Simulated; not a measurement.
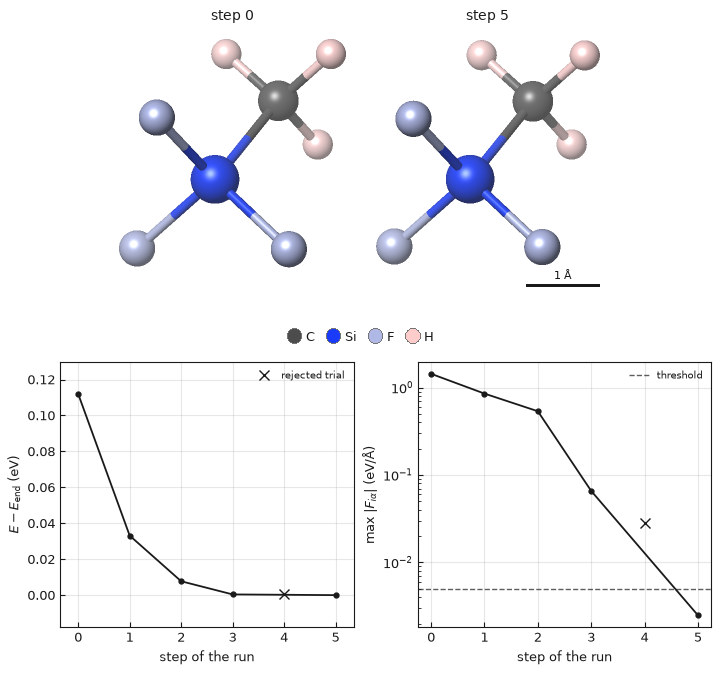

First and last geometry of a relaxation of CH₃F₃Si, with the history of the run. Style: ball-and-stick. Shown from a free direction.

The start comes from PBE-D4/def2-SVP.

Computed with RKS PBE0-D4/def2-TZVP.

Input file:
```yaml
crystal:
  periodic: [false, false, false]
  atoms:
    - {symbol: C, position_ang: [-0.815757, -0.185058, 0.530768]}
    - {symbol: Si, position_ang: [0.705988, 0.141991, -0.458829]}
    - {symbol: F, position_ang: [2.011560, -0.562799, 0.192598]}
    - {symbol: F, position_ang: [0.573307, -0.416727, -1.974012]}
    - {symbol: F, position_ang: [1.026215, 1.726831, -0.565136]}
    - {symbol: H, position_ang: [-1.017503, -1.273238, 0.586235]}
    - {symbol: H, position_ang: [-0.698379, 0.201615, 1.562631]}
    - {symbol: H, position_ang: [-1.693331, 0.310285, 0.069847]}
basis:
  gaussian: {orbitals: def2-TZVP}
hamiltonian: {xc: pbe0, dispersion: d4}
relax: {f_tol: 0.005, max_steps: 150}
```

**Did the run converge, and what did it change?**

It converged. The largest moves after the best rigid fit, 0.044 Å, are those of F3 and F4. Largest moves by element: F 0.044 Å, H 0.025 Å, C 0.013 Å, Si 0.004 Å. Near-neighbour distances that change, for instance: Si2–F3 1.620 → 1.579 Å, C1–Si2 1.844 → 1.828 Å, C1–H6 1.108 → 1.092 Å. The energy falls by 0.112 eV in 4 accepted moves (5 points after the start). Largest force component: 1.4 eV/Å at the start, 0.0025 eV/Å at the end. The line search rejected the trial step at point 4 of the run, counted from 0. The run took of the order of 27 core-seconds on a shared host.
